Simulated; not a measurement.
# Geometry relaxation of InCl$_{3}$

InCl$_{3}$, computed with B3LYP/def2-SVP, RKS, core potentials def2-SVP.

The geometry comes from this level: PBE0-D4/def2-TZVP. Figures and captions count atoms from 1; the log counts them from 0 in places.

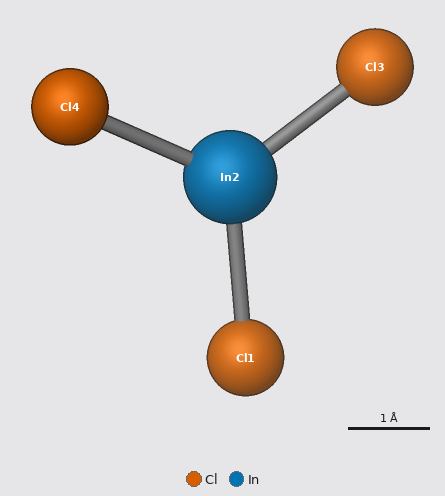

The input geometry (ball-and-stick view, seen at a tilt; atoms are numbered from 1 in the order of the input). Sticks mark near contacts.

Summary:

```tsv
quantity	value
outcome	converged
total energy	−1570.549429 hartree
basis functions	80
largest force	0.001 eV/Å
SCF solution under orbital rotations	stable
dipole moment	0.00 D
hardware	1 thread of Intel Xeon (Sapphire Rapids), 32 GiB of memory available, shared host
wall time	12 s
peak memory	0.2 GiB
```

Input:
```yaml
basis:
  gaussian:
    orbitals: def2-SVP
crystal:
  periodic: [false, false, false]
  atoms:
    - {symbol: Cl, position_ang: [-0.202900, 0.521500, 2.213600]}
    - {symbol: In, position_ang: [0.014400, -0.014800, -0.005300]}
    - {symbol: Cl, position_ang: [1.015900, -1.985200, -0.615300]}
    - {symbol: Cl, position_ang: [-0.772000, 1.418300, -1.613200]}
hamiltonian:
  xc: {name: B3LYP}
relax: {}
```

Run as:
```bash
dft run molecule.yaml --threads 1 --pin off --max-ram 3480MiB --events-out events.jsonl --progress --plain --runs-dir runs
```

Log:
```
The last accepted step is kept in runs//last_step.txt (removed where the run ends without a failure and the disk answers)
Functional definition: B3LYP
  name "B3LYP"
  parameter a0 = 0.2
  parameter ax = 0.72
  parameter ac = 0.81
  exchange = (1 - a0 - ax)*slater_x + ax*b88_x + a0*exact_x
  correlation = (1 - ac)*vwn_rpa_c + ac*lyp_c
869 factors; integrals over basis functions are off by at most 2.1e-4 eV
mean field evaluation 1: about -42735.0852 eV, gradient 2.4e1 eV
mean field evaluation 2: about -42733.3609 eV, gradient 3.5e1 eV
mean field evaluation 4: about -42736.7756 eV, gradient 4.5e-1 eV
mean field evaluation 8: about -42736.7762 eV, gradient 5.8e-3 eV
mean field -42736.77619448 eV, -1570.5475571199 hartree, gradient 9.6e-6 eV, S^2 0.000000; 0 other end points of the search recorded, 0 dependent functions left out
the calculation of the forces begins
reference -42736.77643606 eV, -1570.5475659976 hartree; 36, 36 occupied and 44, 44 virtual orbitals, 869 factors
relax step   1: F+E_penalty+E_count = -42736.77619448 eV  Δ(F+E_penalty+E_count) = +0.000e0 eV  max|allowed force component| = 7.227e-1 eV/Å  Δτ_max = 0.0000 Å  (23 SCF iters, accepted)
these checks for a lower state are left out or cut short: starts, cluster_reference, orbital_swaps, neighbouring_geometries, increment
869 factors; integrals over basis functions are off by at most 2.2e-4 eV
mean field evaluation 16: about -42736.8268 eV, gradient 4.3e-2 eV
mean field -42736.82545332 eV, -1570.5493673490 hartree, gradient 8.4e-6 eV, S^2 0.000000; 0 other end points of the search recorded, 0 dependent functions left out
the calculation of the forces begins
reference -42736.82569636 eV, -1570.5493762805 hartree; 36, 36 occupied and 44, 44 virtual orbitals, 869 factors
relax step   2: F+E_penalty+E_count = -42736.82545332 eV  Δ(F+E_penalty+E_count) = -4.926e-2 eV  max|allowed force component| = 1.129e-1 eV/Å  Δτ_max = 0.0550 Å  (26 SCF iters, accepted)
these checks for a lower state are left out or cut short: starts, cluster_reference, orbital_swaps, neighbouring_geometries, increment
869 factors; integrals over basis functions are off by at most 2.1e-4 eV
mean field -42736.82689561 eV, -1570.5494203519 hartree, gradient 9.4e-6 eV, S^2 0.000000; 0 other end points of the search recorded, 0 dependent functions left out
the calculation of the forces begins
reference -42736.82713840 eV, -1570.5494292744 hartree; 36, 36 occupied and 44, 44 virtual orbitals, 869 factors
relax step   3: F+E_penalty+E_count = -42736.82689561 eV  Δ(F+E_penalty+E_count) = -1.442e-3 eV  max|allowed force component| = 4.888e-4 eV/Å  Δτ_max = 0.0082 Å  (26 SCF iters, accepted)
869 factors; integrals over basis functions are off by at most 2.1e-4 eV
mean field evaluation 32: about -42732.8839 eV, gradient 3.8e1 eV
```

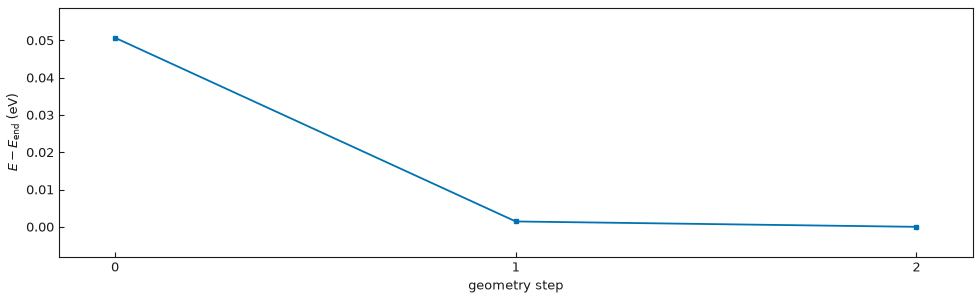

Progress of the relaxation, step by step (the first geometry is step 0 here and step 1 in the log).

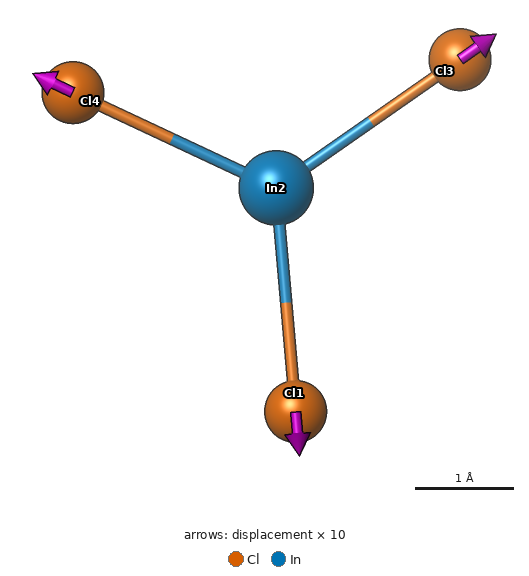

The starting structure with the displacements as pink arrows, magnified 10 times (ball-and-stick view, seen at a tilt). The two geometries are laid on each other by the best rigid fit. The largest moves after the best rigid fit, 0.047 Å, are those of Cl1, Cl3 and Cl4. Largest moves by element: Cl 0.047 Å, In 0.001 Å. Distances before and after: Cl1–In2 2.293 → 2.340 Å. After 2 geometry steps the energy has fallen by 0.051 eV. Largest force component: 0.72 eV/Å at the start, 0.00049 eV/Å at the end. (Atoms are counted from 1 in the order of the input.)

```
mean field -42736.82689561 eV, -1570.5494203519 hartree, gradient 9.4e-6 eV, S^2 0.000000; 1 other end points of the search recorded, 0 dependent functions left out
the calculation of the forces begins
reference -42736.82713840 eV, -1570.5494292744 hartree; 36, 36 occupied and 44, 44 virtual orbitals, 869 factors
Total energy: -42736.82713840 eV, -1570.5494292744 hartree
Atom 0 at    -0.207207     0.532582     2.258958 Å, force     0.000144    -0.000059    -0.000489 eV/Å
Atom 1 at     0.013965    -0.014978    -0.005023 Å, force    -0.000307    -0.000134     0.000192 eV/Å
Atom 2 at     1.036395    -2.025155    -0.628030 Å, force    -0.000069     0.000383     0.000066 eV/Å
Atom 3 at    -0.787753     1.447351    -1.646105 Å, force     0.000232    -0.000190     0.000231 eV/Å
Dipole moment:     0.000127     0.000086     0.000040 e Å
```

Trajectory as extended XYZ (Å, eV, eV/Å), 3 frames, from step=1 to step=3:
```
4
Properties=species:S:1:pos:R:3:forces:R:3 step=1 energy=-42736.77619
Cl   -0.2029    0.5215    2.2136   -0.0703   0.1750   0.7227
In    0.0144   -0.0148   -0.0053   -0.0010   0.0003   0.0032
Cl    1.0159   -1.9852   -0.6153    0.3278  -0.6436  -0.2000
Cl   -0.7720    1.4183   -1.6132   -0.2564   0.4684  -0.5260
4
Properties=species:S:1:pos:R:3:forces:R:3 step=2 energy=-42736.82545
Cl   -0.2080    0.5345    2.2668    0.0112  -0.0272  -0.1129
In    0.0141   -0.0149   -0.0051   -0.0007  -0.0003   0.0004
Cl    1.0399   -2.0322   -0.6301   -0.0507   0.1003   0.0309
Cl   -0.7906    1.4525   -1.6518    0.0402  -0.0728   0.0816
4
Properties=species:S:1:pos:R:3:forces:R:3 step=3 energy=-42736.82690
Cl   -0.2072    0.5326    2.2590    0.0001  -0.0001  -0.0005
In    0.0140   -0.0150   -0.0050   -0.0003  -0.0001   0.0002
Cl    1.0364   -2.0252   -0.6280   -0.0001   0.0004   0.0001
Cl   -0.7878    1.4474   -1.6461    0.0002  -0.0002   0.0002
```

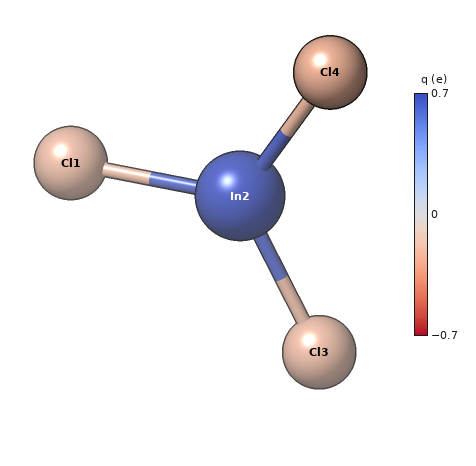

Mulliken charges, as the colour of each atom (ball-and-stick view, seen at a tilt; atoms are numbered from 1 in the order of the input). By element: Cl −0.22 and In +0.67 e.
